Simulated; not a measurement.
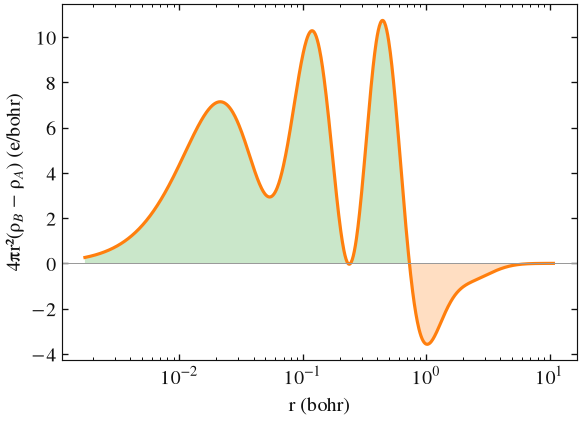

Two nuclei with the same 29 electrons, [Ar] 3d10 4s1 (high spin), were computed: As⁴⁺; Cu. The calculation used the in-house radial solver at this level: non-relativistic Kohn-Sham, exchange-only LDA, spin-polarised, spherical densities, point nucleus.

The plot shows the radial density of run B less that of run A; on the logarithmic r axis, areas aren't charges.

Assign A and B and describe the change of the density.

A is Cu; B is As⁴⁺. B holds 4.2 electrons more than A where the difference is positive (most at r = 0.44 bohr) and 4.2 electrons fewer where it is negative (most at r = 1.0 bohr), with no net change. The larger nuclear charge draws every shell in.

Time and hardware: of two timed runs behind this, the shorter took 0.22 s of wall time and the longer 0.27 s, on one thread (processor not recorded).
